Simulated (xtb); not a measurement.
# Frequency calculation, with input and output: C$_{2}$H$_{4}$BFSi (part 1 of 2)

System: C$_{2}$H$_{4}$BFSi, SMILES FC1=CB1[SiH3].
Method: GFN2-xTB (xtb 6.7.1 later snapshot).

The geometry was optimised with GFN2-xTB.

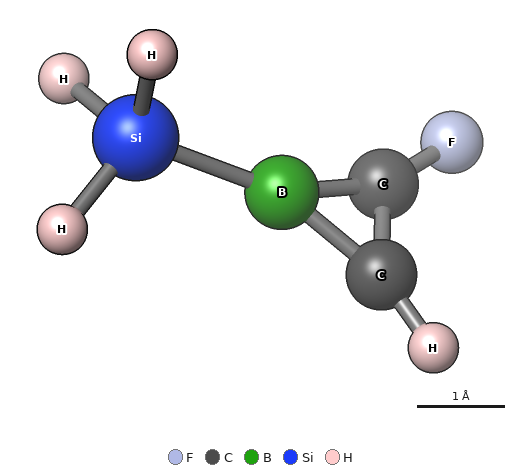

Figure 1. The structure as given in the input (ball-and-stick view, seen at a tilt).

Input file (start.xyz):
```
9
start
F      2.12606     1.75557    -1.14940
C      1.44702     0.74519    -0.61769
C      1.69620    -0.51153    -0.20208
B      0.28948    -0.00236    -0.07933
Si    -1.58308    -0.17558     0.42250
H      2.51926    -1.19154    -0.13142
H     -2.49734     0.58888    -0.43975
H     -2.08292    -1.55841     0.38756
H     -1.82609     0.30368     1.79241
```

File xcontrol:
```
$hess
   step=0.01
$end
```

Run on 1 thread of Arm Neoverse V1, 24 GiB of memory available, shared host.

Run as:
```bash
xtb start.xyz -c 0 --uhf 0 -I xcontrol --hess > xtb.out 2> xtb.err
```

What the program printed:
```
* xtb version 6.7.1
   ID    Z sym.   atoms
    1    9 F      1
    2    6 C      2, 3
    3    5 B      4
    4   14 Si     5
    5    1 H      6-9

           -------------------------------------------------
          |                Calculation Setup                |
           -------------------------------------------------

          program call               : xtb start.xyz -c 0 --uhf 0 -I xcontrol --hess
          coordinate file            : start.xyz
          omp threads                :                     1

           -------------------------------------------------
          |                 G F N 2 - x T B                 |
           -------------------------------------------------

      * Hamiltonian:
        H0-scaling (s, p, d)           1.850000    2.230000    2.230000
        zeta-weighting                 0.500000
      * Dispersion:
        s8                             2.700000
        a1                             0.520000
        a2                             5.000000
        s9                             5.000000
      * Repulsion:
        kExp                           1.500000    1.000000
        rExp                           1.000000
      * Coulomb:
        alpha                          2.000000
        third order                    shell-resolved
        anisotropic                    true
        a3                             3.000000
        a5                             4.000000
        cn-shift                       1.200000
        cn-exp                         4.000000
        max-rad                        5.000000

          ...................................................
          :                      SETUP                      :
          :.................................................:
          :  # basis functions                  30          :
          :  # atomic orbitals                  29          :
          :  # shells                           15          :
          :  # electrons                        26          :
          :  max. iterations                   250          :
          :  Hamiltonian                  GFN2-xTB          :
          :  restarted?                      false          :
          :  GBSA solvation                  false          :
          :  PC potential                    false          :
          :  electronic temp.          300.0000000     K    :
          :  accuracy                    1.0000000          :
          :  -> integral cutoff          0.2500000E+02      :
          :  -> integral neglect         0.1000000E-07      :
          :  -> SCF convergence          0.1000000E-05 Eh   :
          :  -> wf. convergence          0.1000000E-03 e    :
          :  Broyden damping             0.4000000          :
          :  net charge                          0          :
          :  unpaired electrons                  0          :
          ...................................................

 iter      E             dE          RMSdq      gap      omega  full diag
   1    -13.9568019 -0.139568E+02  0.861E+00    4.13       0.0  T
   2    -14.0008952 -0.440933E-01  0.621E+00    3.68       1.0  T
   3    -13.9781414  0.227538E-01  0.327E+00    3.48       1.0  T
   4    -14.0582163 -0.800749E-01  0.253E+00    3.87       1.0  T
   5    -14.0612074 -0.299111E-02  0.230E+00    3.89       1.0  T
   6    -14.0712240 -0.100166E-01  0.704E-01    3.94       1.0  T
   7    -14.0735471 -0.232304E-02  0.207E-01    4.00       1.0  T
   8    -14.0735954 -0.483509E-04  0.953E-02    3.99       1.0  T
   9    -14.0736094 -0.139859E-04  0.209E-02    3.99       1.6  T
  10    -14.0736081  0.133369E-05  0.234E-02    3.99       1.4  T
  11    -14.0736097 -0.165144E-05  0.210E-03    3.99      15.9  T
  12    -14.0736098 -0.367191E-07  0.959E-04    3.99      34.8  T
  13    -14.0736098 -0.830399E-08  0.284E-04    3.99     117.4  T

   *** convergence criteria satisfied after 13 iterations ***

         #    Occupation            Energy/Eh            Energy/eV
      -------------------------------------------------------------
         1        2.0000           -0.8256884             -22.4681
       ...           ...                  ...                  ...
         7        2.0000           -0.5244304             -14.2705
         8        2.0000           -0.4512283             -12.2785
         9        2.0000           -0.4448005             -12.1036
        10        2.0000           -0.4246902             -11.5564
        11        2.0000           -0.4201045             -11.4316
        12        2.0000           -0.4090328             -11.1303
        13        2.0000           -0.3896288             -10.6023 (HOMO)
        14                         -0.2428381              -6.6080 (LUMO)
        15                         -0.2273031              -6.1852
        16                         -0.1863391              -5.0705
        17                         -0.1548378              -4.2134
        18                         -0.1446789              -3.9369
       ...                                ...                  ...
        29                          0.7975115              21.7014
      -------------------------------------------------------------
                  HL-Gap            0.1467907 Eh            3.9944 eV
             Fermi-level           -0.3162335 Eh           -8.6052 eV

 SCC (total)                   0 d,  0 h,  0 min,  0.005 sec
 SCC setup                      ...        0 min,  0.000 sec (  1.397%)
 Dispersion                     ...        0 min,  0.000 sec (  0.921%)
 classical contributions        ...        0 min,  0.000 sec (  0.155%)
 integral evaluation            ...        0 min,  0.001 sec ( 12.248%)
 iterations                     ...        0 min,  0.003 sec ( 61.473%)
 molecular gradient             ...        0 min,  0.001 sec ( 22.222%)
 printout                       ...        0 min,  0.000 sec (  1.321%)

         :::::::::::::::::::::::::::::::::::::::::::::::::::::
         ::                     SUMMARY                     ::
         :::::::::::::::::::::::::::::::::::::::::::::::::::::
         :: total energy             -13.917867613269 Eh    ::
         :: gradient norm              0.000089023802 Eh/a0 ::
         :: HOMO-LUMO gap              3.994377604391 eV    ::
         ::.................................................::
         :: SCC energy               -14.073606056880 Eh    ::
         :: -> isotropic ES            0.032785456109 Eh    ::
         :: -> anisotropic ES          0.002454032157 Eh    ::
         :: -> anisotropic XC          0.002189972163 Eh    ::
         :: -> dispersion             -0.004588989516 Eh    ::
         :: repulsion energy           0.155738443610 Eh    ::
         :: add. restraining           0.000000000000 Eh    ::
         :: total charge               0.000000000000 e     ::
         :::::::::::::::::::::::::::::::::::::::::::::::::::::

           -------------------------------------------------
          |                Numerical Hessian                |
           -------------------------------------------------
step length          :   0.01000
SCC accuracy         :   0.30000
Hessian scale factor :   1.00000
frozen atoms in %    :   0.00000    0
RMS gradient         :   0.00009
estimated CPU  time      0.00 min

writing file <hessian>, containing the non-mass-weighted Hessian matrix in atomic units (Eₕ/Bohr²).

 projected vibrational frequencies (cm⁻¹)
eigval :       -0.00    -0.00     0.00     0.00     0.00     0.00
eigval :        7.58   134.54   175.07   387.83   404.23   476.89
eigval :      523.07   534.20   775.47   810.75   815.12   830.19
eigval :      832.54   968.63  1222.54  1303.72  1773.59  2199.31
eigval :     2203.23  2215.53  3156.31
           -------------------------------------------------
          |                Property Printout                |
           -------------------------------------------------

    * Orbital Energies and Occupations

         #    Occupation            Energy/Eh            Energy/eV
      -------------------------------------------------------------
         1        2.0000           -0.8256887             -22.4681
         2        2.0000           -0.7065501             -19.2262
         3        2.0000           -0.6419054             -17.4671
         4        2.0000           -0.5786967             -15.7471
         5        2.0000           -0.5457060             -14.8494
         6        2.0000           -0.5349118             -14.5557
         7        2.0000           -0.5244308             -14.2705
         8        2.0000           -0.4512275             -12.2785
         9        2.0000           -0.4448001             -12.1036
        10        2.0000           -0.4246894             -11.5564
        11        2.0000           -0.4201042             -11.4316
        12        2.0000           -0.4090318             -11.1303
        13        2.0000           -0.3896274             -10.6023 (HOMO)
        14                         -0.2428363              -6.6079 (LUMO)
        15                         -0.2273032              -6.1852
        16                         -0.1863387              -5.0705
        17                         -0.1548372              -4.2133
        18                         -0.1446782              -3.9369
        19                         -0.1053108              -2.8657
        20                         -0.0356949              -0.9713
        21                          0.0414635               1.1283
        22                          0.1137522               3.0954
        23                          0.1697203               4.6183
        24                          0.3882725              10.5654
       ...                                ...                  ...
        29                          0.7975139              21.7015
      -------------------------------------------------------------
                  HL-Gap            0.1467910 Eh            3.9944 eV
             Fermi-level           -0.3162319 Eh           -8.6051 eV

     #   Z          covCN         q      C6AA      α(0)
     1   9          0.784    -0.202    11.261     3.964
     2   6          2.671     0.111    25.526     8.267
     3   6          2.812    -0.113    30.859     9.101
     4   5          2.752     0.121    19.516     7.393
     5  14          3.690     0.394    99.874    19.143
     6   1          0.927     0.048     2.343     2.394
     7   1          0.916    -0.119     6.284     3.921
     8   1          0.916    -0.120     6.314     3.930
     9   1          0.916    -0.120     6.319     3.932

 Mol. C6AA /au·bohr⁶  :       1377.525409
 Mol. C8AA /au·bohr⁸  :      45382.071535
 Mol. α(0) /au        :         62.045489

Wiberg/Mayer (AO) data.
largest (>0.10) Wiberg bond orders for each atom
```

Timing: the xtb run behind this (9 atoms in its input) took 0.21 s (wall time) on one thread of Arm Neoverse V1. The machine was shared with other jobs, which can slow a run.
